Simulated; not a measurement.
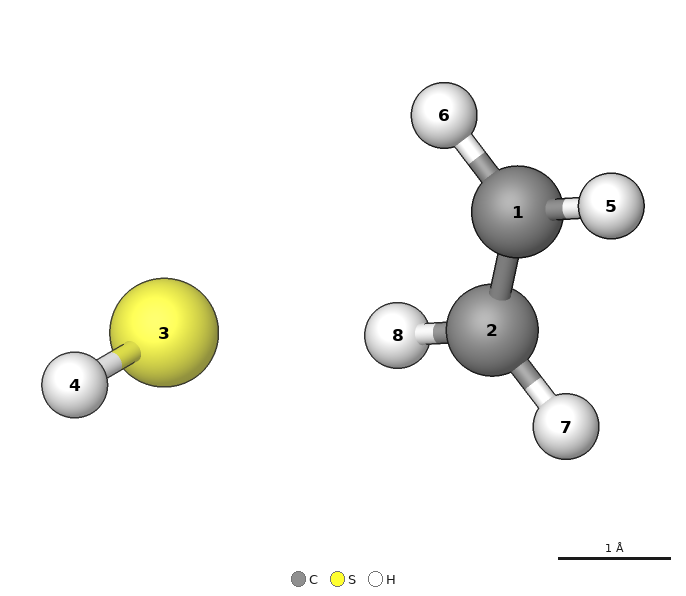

Numbered structure. The species has charge −1 and is a spin singlet. Computed geometry: PBE0-D4/def2-TZVPD optimisation. No frequency run is at hand to confirm it as a minimum.

> Describe the coordination of atom 1.

C1 has 3 neighbours (C2 at 1.33, H5 at 1.09, H6 at 1.09 Å); the arrangement is trigonal planar.

> Describe the coordination of atom 2.

C2 has 3 neighbours (C1 at 1.33, H7 at 1.09, H8 at 1.10 Å); the arrangement is trigonal planar.

The PBE0-D4/def2-TZVPD run behind this (8 atoms in its input) took 1.7 min on 2 threads of Arm Neoverse V1. The host was shared, and the program was a development build.
